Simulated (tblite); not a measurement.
# Geometry relaxation of C4H5ClGeN2

C4H5ClGeN2, SMILES Clc1cn[c]([GeH3])cn1, computed with GFN2-xTB geometry optimisation, gas phase (tblite 0.8.0).

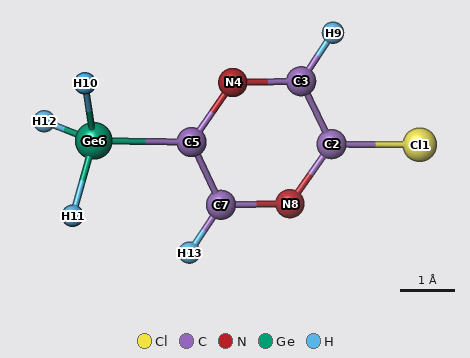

Fig. 1: The input geometry (ball-and-stick view, seen at a tilt; atoms are numbered from 1 in the order of the input). Sticks mark near contacts. Bond lengths as drawn: C–C 1.41 Å, C–Cl 1.74 Å, C–Ge 1.91 Å, C–H 1.07 to 1.08 Å, C–N 1.35 to 1.36 Å and Ge–H 1.55 Å.

Input
```
{"job": {"xc": "GFN2-xTB", "basis": "xTB", "kind": "relax"}, "charge": 0, "multiplicity": 1}
Cl    -3.953500     0.383000    -0.552000
C     -2.238800     0.228200    -0.323300
C     -1.637100     0.579800     0.905700
N     -0.304100     0.454200     1.051900
C      0.478300    -0.027100     0.062000
Ge     2.360700    -0.241500     0.329100
C     -0.109300    -0.392900    -1.161500
N     -1.446800    -0.255100    -1.311200
H     -2.244400     0.962000     1.716600
H      2.847700     0.780900     1.394300
H      3.112100    -0.001700    -1.005300
H      2.645500    -1.683100     0.834100
H      0.485400    -0.786300    -1.958100
```

The first line tells a small driver script what to run in tblite; the rest is the geometry in Å.

Hardware: 1 CPU thread, shared host.

Command:
```bash
OMP_NUM_THREADS=1 python <driver script> task.json out
```

Output
```
step      E/eV     max force
  0    -636.60378    2.719
  1    -636.79375    0.889
  2    -636.86333    0.736
  3    -636.91572    0.658
  4    -636.93352    0.582
  5    -636.94420    0.265
  6    -636.94741    0.146
  7    -636.94933    0.109
  8    -636.95044    0.110
  9    -636.95147    0.079
 10    -636.95244    0.090
 11    -636.95332    0.082
 12    -636.95398    0.063
 13    -636.95448    0.057
 14    -636.95490    0.077
 15    -636.95529    0.069
 16    -636.95567    0.067
 17    -636.95608    0.066
 18    -636.95655    0.063
 19    -636.95713    0.093
 20    -636.95781    0.092
 21    -636.95852    0.074
 22    -636.95920    0.069
 23    -636.95980    0.068
 24    -636.96026    0.051
 25    -636.96058    0.039
 26    -636.96058    0.039
 27    -636.96069    0.033
 28    -636.96088    0.031
 29    -636.96096    0.032
 30    -636.96115    0.035
 31    -636.96123    0.022
 32    -636.96127    0.013
 33    -636.96129    0.014
 34    -636.96132    0.013
 35    -636.96135    0.016
 36    -636.96137    0.016
 37    -636.96139    0.011
 38    -636.96141    0.011
 39    -636.96142    0.012
 40    -636.96144    0.014
 41    -636.96147    0.016
 42    -636.96148    0.012
 43    -636.96150    0.012
 44    -636.96150    0.010
 45    -636.96152    0.015
 46    -636.96154    0.020
 47    -636.96155    0.018
 48    -636.96156    0.009
 49    -636.96157    0.005
 50    -636.96157    0.004
 51    -636.96157    0.005
 52    -636.96158    0.004
 53    -636.96158    0.003
```

Trajectory as extended XYZ (Å, eV, eV/Å), 12 frames, from step=0 to step=53
```
13
Properties=species:S:1:pos:R:3:forces:R:3 step=0 energy=-636.60378
Cl   -3.9535    0.3830   -0.5520    0.7680  -0.1440  -0.1420
C    -2.2388    0.2282   -0.3233    1.9480  -0.5000  -0.2760
C    -1.6371    0.5798    0.9057    0.9790  -0.3680  -0.9540
N    -0.3041    0.4542    1.0519   -0.6330  -0.1070  -0.3150
C     0.4783   -0.0271    0.0620   -1.7800   0.2470  -0.1830
Ge    2.3607   -0.2415    0.3291    1.2470   0.0980   0.6430
C    -0.1093   -0.3929   -1.1615   -2.0670   0.8200   1.5650
N    -1.4468   -0.2551   -1.3112   -0.0990   0.1630   0.2680
H    -2.2444    0.9620    1.7166    0.3670  -0.0300   0.0640
H     2.8477    0.7809    1.3943   -0.2020  -0.5900  -0.5630
H     3.1121   -0.0017   -1.0053   -0.3490  -0.1700   0.5990
H     2.6455   -1.6831    0.8341   -0.0650   0.6990  -0.2840
H     0.4854   -0.7863   -1.9581   -0.1150  -0.1170  -0.4230
13
Properties=species:S:1:pos:R:3:forces:R:3 step=4 energy=-636.93352
Cl   -3.8800    0.3699   -0.5627    0.0230  -0.0280  -0.0790
C    -2.1839    0.2105   -0.3325   -0.1520   0.0440   0.0140
C    -1.6120    0.5744    0.8836    0.2060  -0.0760  -0.0620
N    -0.3107    0.4555    1.0640    0.1750   0.0200   0.0750
C     0.4342   -0.0177    0.0666    0.2070  -0.0890  -0.0700
Ge    2.3862   -0.2340    0.3542   -0.5610   0.0320  -0.1520
C    -0.1690   -0.3780   -1.1351    0.0350   0.0490   0.1080
N    -1.4712   -0.2590   -1.3358    0.1140  -0.0620  -0.0420
H    -2.2043    0.9513    1.7017    0.0070   0.0420   0.0790
H     2.8394    0.7449    1.3630    0.0730   0.0560   0.1110
H     3.0867   -0.0156   -0.9556   -0.0520  -0.0430   0.1310
H     2.6447   -1.6312    0.8144    0.0530   0.0580  -0.0080
H     0.4355   -0.7708   -1.9434   -0.1270  -0.0020  -0.1050
13
Properties=species:S:1:pos:R:3:forces:R:3 step=9 energy=-636.95147
Cl   -3.8751    0.3659   -0.5742    0.0650  -0.0060   0.0020
C    -2.1803    0.2111   -0.3290   -0.0690  -0.0040  -0.0040
C    -1.5967    0.5713    0.8846   -0.0340   0.0160   0.0110
N    -0.2965    0.4545    1.0658    0.0100  -0.0200  -0.0260
C     0.4364   -0.0221    0.0619    0.0560  -0.0140  -0.0260
Ge    2.3529   -0.2262    0.3559    0.0750  -0.0120   0.0220
C    -0.1684   -0.3784   -1.1361   -0.0090  -0.0200  -0.0430
N    -1.4686   -0.2612   -1.3330   -0.0430  -0.0060  -0.0330
H    -2.1888    0.9522    1.7026    0.0180   0.0330   0.0700
H     2.8405    0.7413    1.3676   -0.0210   0.0200   0.0450
H     3.0749   -0.0218   -0.9366   -0.0270   0.0030   0.0120
H     2.6488   -1.6160    0.8115   -0.0020   0.0130   0.0180
H     0.4164   -0.7702   -1.9587   -0.0210  -0.0040  -0.0490
13
Properties=species:S:1:pos:R:3:forces:R:3 step=14 energy=-636.95490
Cl   -3.8707    0.3647   -0.5788   -0.0420   0.0110   0.0210
C    -2.1820    0.2103   -0.3252    0.0200   0.0040   0.0060
C    -1.5943    0.5724    0.8873    0.0270  -0.0100  -0.0140
N    -0.2918    0.4481    1.0547    0.0040   0.0040   0.0130
C     0.4407   -0.0286    0.0495   -0.0310  -0.0040   0.0040
Ge    2.3566   -0.2230    0.3653   -0.0070   0.0020   0.0070
C    -0.1711   -0.3827   -1.1474   -0.0120   0.0020  -0.0090
N    -1.4733   -0.2624   -1.3324   -0.0030   0.0030   0.0110
H    -2.1721    0.9598    1.7169    0.0490  -0.0210  -0.0550
H     2.8330    0.7465    1.3840   -0.0390  -0.0060  -0.0040
H     3.0668   -0.0216   -0.9306    0.0380   0.0200  -0.0100
H     2.6513   -1.6117    0.8194    0.0080  -0.0100   0.0310
H     0.4024   -0.7713   -1.9805   -0.0130   0.0050  -0.0020
13
Properties=species:S:1:pos:R:3:forces:R:3 step=19 energy=-636.95713
Cl   -3.8769    0.3688   -0.5680    0.0310   0.0060   0.0420
C    -2.1841    0.2106   -0.3238    0.0080  -0.0040  -0.0080
C    -1.5834    0.5699    0.8821   -0.0120   0.0110   0.0160
N    -0.2823    0.4416    1.0479    0.0060  -0.0240  -0.0440
C     0.4422   -0.0375    0.0388    0.0300  -0.0190  -0.0370
Ge    2.3583   -0.2247    0.3686   -0.0150  -0.0160  -0.0350
C    -0.1784   -0.3847   -1.1566    0.0090  -0.0060   0.0020
N    -1.4815   -0.2628   -1.3343    0.0090   0.0030  -0.0190
H    -2.1469    0.9617    1.7138   -0.0710   0.0310   0.0510
H     2.8075    0.7496    1.3958   -0.0330  -0.0020  -0.0190
H     3.0781   -0.0124   -0.9248    0.0240  -0.0070   0.0520
H     2.6567   -1.6099    0.8396    0.0050   0.0260  -0.0090
H     0.3864   -0.7698   -1.9970    0.0070  -0.0010   0.0080
13
Properties=species:S:1:pos:R:3:forces:R:3 step=24 energy=-636.96026
Cl   -3.8774    0.3781   -0.5339    0.0150  -0.0040  -0.0050
C    -2.1818    0.2121   -0.3207   -0.0060   0.0090   0.0120
C    -1.5702    0.5696    0.8809    0.0010  -0.0010   0.0050
N    -0.2687    0.4274    1.0300   -0.0070   0.0210   0.0460
C     0.4453   -0.0557    0.0145   -0.0360   0.0130   0.0260
Ge    2.3556   -0.2309    0.3655    0.0000   0.0130   0.0240
C    -0.1870   -0.3909   -1.1756   -0.0100  -0.0020  -0.0240
N    -1.4918   -0.2604   -1.3401   -0.0180   0.0050   0.0010
H    -2.1292    0.9703    1.7157    0.0240  -0.0190  -0.0230
H     2.7522    0.7525    1.4019   -0.0120   0.0350   0.0070
H     3.1117   -0.0009   -0.8993    0.0350  -0.0230  -0.0050
H     2.6676   -1.5998    0.8657    0.0040  -0.0230  -0.0310
H     0.3694   -0.7707   -2.0224    0.0100  -0.0220  -0.0330
13
Properties=species:S:1:pos:R:3:forces:R:3 step=28 energy=-636.96088
Cl   -3.8763    0.3787   -0.5312   -0.0110   0.0020  -0.0040
C    -2.1819    0.2128   -0.3197    0.0180  -0.0020  -0.0030
C    -1.5687    0.5694    0.8811   -0.0040   0.0000   0.0030
N    -0.2675    0.4274    1.0311    0.0030  -0.0050  -0.0200
C     0.4436   -0.0566    0.0135    0.0020   0.0000  -0.0100
Ge    2.3553   -0.2304    0.3668   -0.0060   0.0100   0.0030
C    -0.1887   -0.3915   -1.1784    0.0070   0.0020   0.0080
N    -1.4939   -0.2599   -1.3409    0.0060   0.0020   0.0030
H    -2.1265    0.9699    1.7153   -0.0040  -0.0030   0.0090
H     2.7456    0.7564    1.4032   -0.0090   0.0220   0.0030
H     3.1180   -0.0027   -0.8960    0.0190  -0.0180   0.0090
H     2.6689   -1.6006    0.8645    0.0000  -0.0110  -0.0230
H     0.3678   -0.7726   -2.0269   -0.0210   0.0030   0.0220
13
Properties=species:S:1:pos:R:3:forces:R:3 step=33 energy=-636.96129
Cl   -3.8773    0.3789   -0.5327    0.0060   0.0020   0.0010
C    -2.1820    0.2135   -0.3197   -0.0020   0.0020   0.0060
C    -1.5689    0.5689    0.8814   -0.0010   0.0010   0.0030
N    -0.2674    0.4279    1.0301   -0.0010   0.0060   0.0050
C     0.4446   -0.0554    0.0130   -0.0050   0.0050  -0.0010
Ge    2.3560   -0.2282    0.3685    0.0010  -0.0020  -0.0050
C    -0.1889   -0.3911   -1.1773    0.0000  -0.0040  -0.0070
N    -1.4937   -0.2591   -1.3403   -0.0050   0.0000   0.0000
H    -2.1264    0.9679    1.7168    0.0000  -0.0050   0.0030
H     2.7420    0.7631    1.4038   -0.0070  -0.0070  -0.0060
H     3.1244   -0.0087   -0.8927    0.0100   0.0020   0.0060
H     2.6684   -1.6030    0.8564   -0.0040   0.0070   0.0020
H     0.3647   -0.7743   -2.0252    0.0080  -0.0080  -0.0080
13
Properties=species:S:1:pos:R:3:forces:R:3 step=38 energy=-636.96141
Cl   -3.8765    0.3801   -0.5325   -0.0020   0.0030   0.0030
C    -2.1817    0.2139   -0.3187   -0.0030  -0.0010  -0.0050
C    -1.5689    0.5690    0.8827    0.0050  -0.0030  -0.0040
N    -0.2669    0.4295    1.0297    0.0020  -0.0020  -0.0080
C     0.4439   -0.0536    0.0115    0.0080   0.0000  -0.0040
Ge    2.3553   -0.2277    0.3667    0.0010   0.0010  -0.0010
C    -0.1893   -0.3919   -1.1784   -0.0040   0.0020   0.0040
N    -1.4944   -0.2592   -1.3399    0.0010  -0.0020   0.0000
H    -2.1268    0.9655    1.7191    0.0040  -0.0040  -0.0010
H     2.7383    0.7631    1.4025   -0.0010   0.0010   0.0050
H     3.1308   -0.0094   -0.8899    0.0040   0.0050  -0.0030
H     2.6666   -1.6019    0.8552   -0.0050  -0.0020   0.0070
H     0.3652   -0.7770   -2.0256   -0.0090   0.0010   0.0070
13
Properties=species:S:1:pos:R:3:forces:R:3 step=43 energy=-636.96150
Cl   -3.8768    0.3828   -0.5311   -0.0010   0.0020   0.0030
C    -2.1821    0.2140   -0.3188    0.0030   0.0010   0.0020
C    -1.5676    0.5680    0.8821   -0.0010   0.0000   0.0020
N    -0.2653    0.4305    1.0278    0.0010  -0.0010   0.0000
C     0.4450   -0.0517    0.0089   -0.0020  -0.0010  -0.0030
Ge    2.3561   -0.2268    0.3649    0.0020   0.0030   0.0050
C    -0.1906   -0.3923   -1.1787    0.0030  -0.0040  -0.0060
N    -1.4957   -0.2599   -1.3400   -0.0010   0.0000  -0.0010
H    -2.1250    0.9616    1.7201    0.0020   0.0010   0.0020
H     2.7347    0.7629    1.4034    0.0020   0.0030   0.0040
H     3.1374   -0.0076   -0.8885   -0.0040   0.0000   0.0040
H     2.6626   -1.6012    0.8571   -0.0020   0.0020  -0.0010
H     0.3627   -0.7798   -2.0249    0.0000  -0.0050  -0.0110
13
Properties=species:S:1:pos:R:3:forces:R:3 step=48 energy=-636.96156
Cl   -3.8767    0.3858   -0.5284    0.0030  -0.0010  -0.0010
C    -2.1818    0.2143   -0.3184    0.0000  -0.0010  -0.0010
C    -1.5662    0.5670    0.8823    0.0050   0.0000  -0.0010
N    -0.2636    0.4302    1.0252    0.0020  -0.0010  -0.0010
C     0.4459   -0.0512    0.0051    0.0000  -0.0020  -0.0010
Ge    2.3567   -0.2246    0.3659   -0.0090   0.0000  -0.0010
C    -0.1912   -0.3939   -1.1814   -0.0030   0.0010   0.0020
N    -1.4967   -0.2605   -1.3402    0.0000  -0.0010  -0.0010
H    -2.1226    0.9590    1.7217    0.0040   0.0010  -0.0020
H     2.7327    0.7643    1.4063   -0.0010   0.0000   0.0000
H     3.1410   -0.0061   -0.8857    0.0000   0.0000   0.0030
H     2.6584   -1.5999    0.8582    0.0030   0.0020   0.0000
H     0.3597   -0.7838   -2.0286   -0.0040   0.0030   0.0030
13
Properties=species:S:1:pos:R:3:forces:R:3 step=53 energy=-636.96158
Cl   -3.8762    0.3862   -0.5280   -0.0030   0.0000   0.0000
C    -2.1816    0.2142   -0.3183    0.0000   0.0000   0.0000
C    -1.5655    0.5668    0.8821    0.0000   0.0000   0.0010
N    -0.2629    0.4299    1.0248    0.0000  -0.0010   0.0000
C     0.4458   -0.0516    0.0044    0.0000  -0.0010   0.0000
Ge    2.3560   -0.2244    0.3660    0.0010  -0.0010   0.0000
C    -0.1918   -0.3941   -1.1818    0.0010  -0.0010   0.0000
N    -1.4972   -0.2607   -1.3404    0.0000   0.0000   0.0000
H    -2.1215    0.9588    1.7217    0.0000   0.0020   0.0010
H     2.7320    0.7643    1.4067   -0.0030   0.0010   0.0000
H     3.1415   -0.0058   -0.8844    0.0010   0.0010   0.0000
H     2.6583   -1.5993    0.8584    0.0020  -0.0010   0.0010
H     0.3587   -0.7840   -2.0290    0.0000   0.0010  -0.0020
```

Summary

- outcome: converged
- total energy: −636.9616 eV
- wall time: 0.64 s
- peak memory: 0.96 GiB

Hardware: one thread of Intel Xeon Platinum 8259CL. The machine was shared with other jobs.
